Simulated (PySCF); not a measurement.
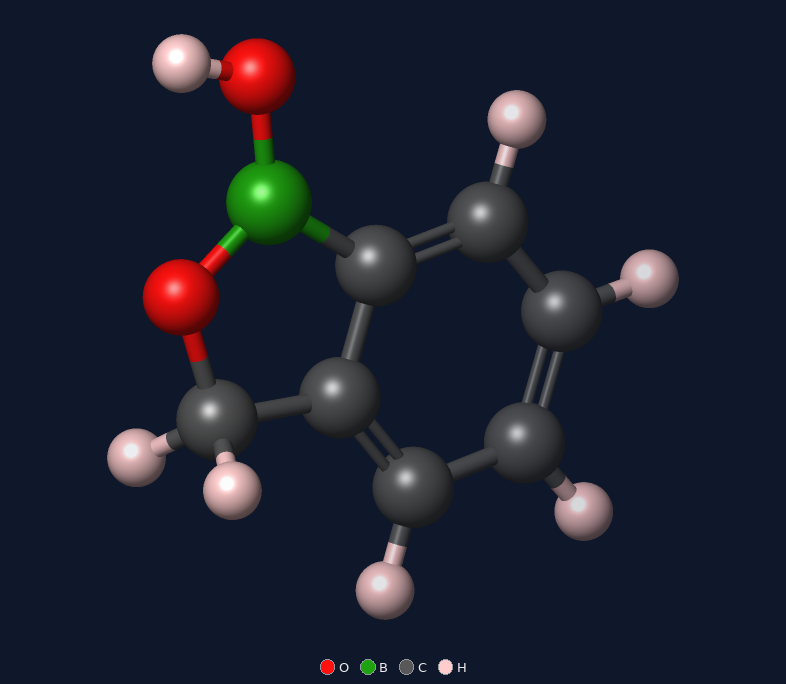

The picture shows a molecular structure as a ball-and-stick model.

Computed geometry: PBE0-D3(BJ)/def2-SVP optimisation. No frequency run is at hand to confirm it as a minimum.

> Which formula does it have?

C7H7BO2, 17 atoms: 7 carbon, 7 hydrogen, 1 boron and 2 oxygen.

> Write the SMILES.

OB1OCc2ccccc21

The parts below concern this one geometry. Atoms keep their numbers from picture to picture.

Shape

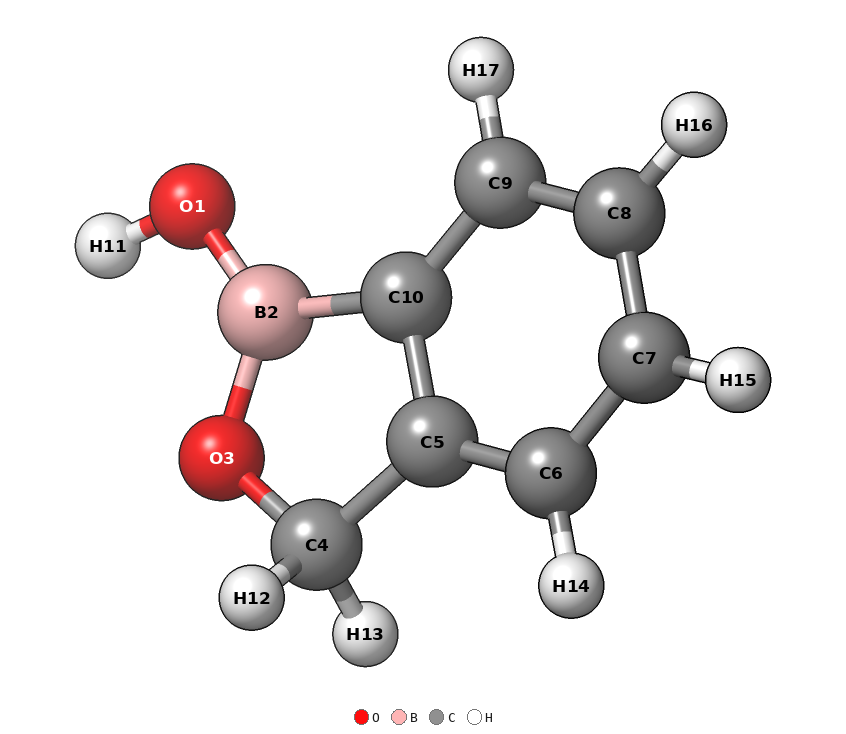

No frequency run is at hand to confirm it as a minimum.

List the bonds and their lengths. Leave out bonds to hydrogen.

```tsv
bond	length (Å)	order
O1–B2	1.352	single
B2–O3	1.376	single
B2–C10	1.556	single
O3–C4	1.415	single
C4–C5	1.504	single
C5–C6	1.393	aromatic
C5–C10	1.402	aromatic
C6–C7	1.394	aromatic
C7–C8	1.400	aromatic
C8–C9	1.393	aromatic
C9–C10	1.397	aromatic
```

NMR shielding

The questions are on isotropic NMR shieldings of the H atoms. No frequency run is at hand to confirm it as a minimum. Level of theory: GIAO PBE0/pcSseg-1 NMR shielding, non-relativistic, IEF-PCM dichloromethane (PySCF 2.14.0).

> Which H atom is the most shielded (lowest chemical shift)?

H11 (26.35 ppm).

> Which H atom is the least shielded (highest chemical shift)?

H17 (23.14 ppm).

> How wide is the range of H shifts?

3.21 ppm.

Give the isotropic NMR shieldings of the H atoms atom by atom.

```csv
atom,σ (ppm)
H11,26.35
H12,26.02
H13,26.03
H14,23.57
H15,23.44
H16,23.56
H17,23.14
```

Levels of theory compared

No frequency run is at hand to confirm it as a minimum. Program: PySCF 2.14.0.

Compare dipole (D), HOMO energy (eV) at these levels: PBE0/def2-SVPD; PBE0/def2-SVPD in cyclohexane (IEF-PCM); PBE0/def2-SVPD in dichloromethane (IEF-PCM); PBE0/pcSseg-1 in cyclohexane (IEF-PCM); PBE0/pcSseg-1 in dichloromethane (IEF-PCM).

```json
{"level": "PBE0/def2-SVPD", "dipole (D)": "1.42", "HOMO energy (eV)": "−7.26"}
{"level": "PBE0/def2-SVPD in cyclohexane (IEF-PCM)", "dipole (D)": "1.64", "HOMO energy (eV)": "−7.24"}
{"level": "PBE0/def2-SVPD in dichloromethane (IEF-PCM)", "dipole (D)": "1.97", "HOMO energy (eV)": "−7.26"}
{"level": "PBE0/pcSseg-1 in cyclohexane (IEF-PCM)", "dipole (D)": "1.64", "HOMO energy (eV)": "−7.24"}
{"level": "PBE0/pcSseg-1 in dichloromethane (IEF-PCM)", "dipole (D)": "1.95", "HOMO energy (eV)": "−7.27"}
```

Ring current

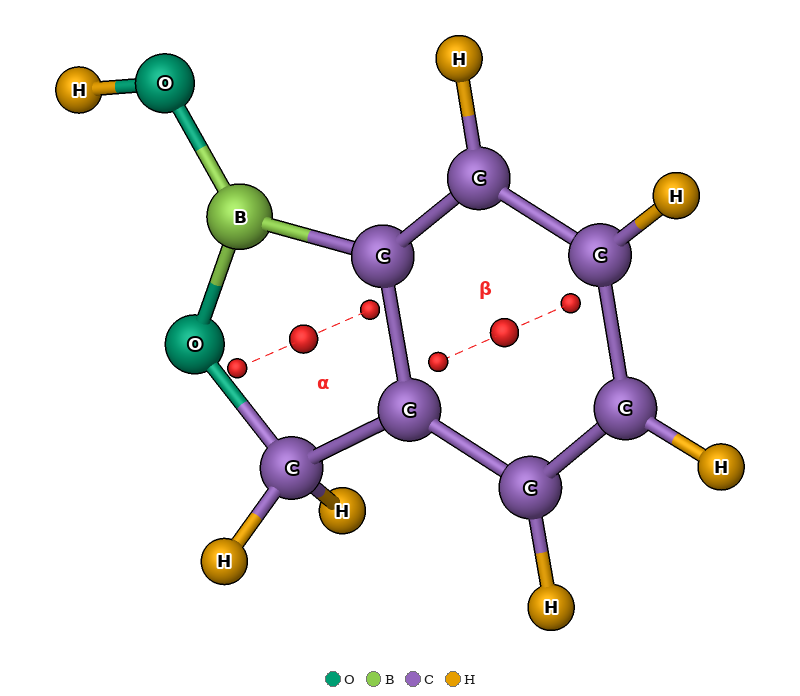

The small points mark where nucleus-independent chemical shifts (NICS) were computed: at the centre of each lettered ring and 1 Å above and below it. No frequency run is at hand to confirm it as a minimum. Method: GIAO PBE0/pcSseg-1 NMR shielding, non-relativistic, IEF-PCM cyclohexane (PySCF 2.14.0).

Give NICS(0), NICS(1) and the out-of-plane component NICS(1)zz for each ring (means of the two sides).

```tsv
ring	members	NICS(0)	NICS(1)	NICS(1)zz
α	C3BO	−1.9	−3.1	−3.6
β	C6	−8.2	−11.3	−28.8
```

Values in ppm.

> What do the values say about the ring currents?

Ring α: weak, as in a non-aromatic ring. Ring β: diatropic, as in an aromatic ring. NICS is one index among several.

Excitation

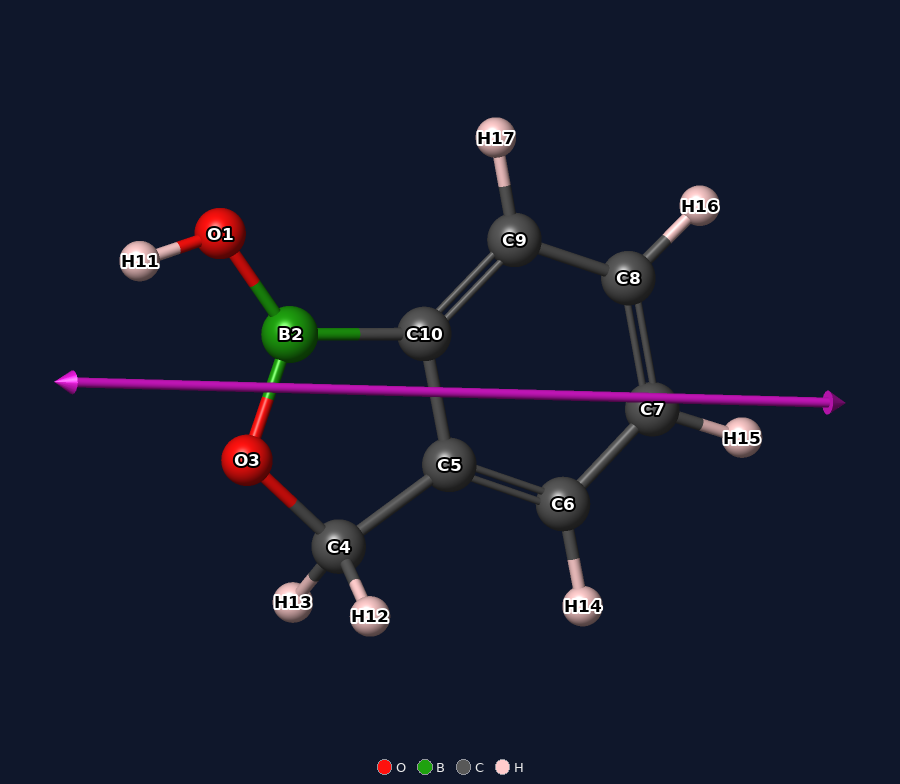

The double arrow shows the direction of the transition dipole to excited singlet state 2 (its length means nothing). No frequency run is at hand to confirm it as a minimum. Method: TDDFT PBE0/def2-SVPD, vertical, gas phase, core orbitals frozen in the response (PySCF 2.14.0).

> How is the transition polarised?

Nearly parallel to the B2–C10 bond.

> Give its energy, strength and character.

5.84 eV (212 nm), oscillator strength 0.044, mainly HOMO−1 → LUMO (weight 0.67); transition dipole 1.41 D.

Wall time of the runs with 17 atoms in the input: PBE0/pcSseg-1 NMR shielding (2 runs), 90 s to 1.7 min each; TDDFT PBE0/def2-SVPD (3 runs), 2.4 to 2.9 min each; PBE0-D3(BJ)/def2-SVP geometry optimisation, 5 min. They ran on one thread (processor not recorded). This isn't a like-for-like benchmark.
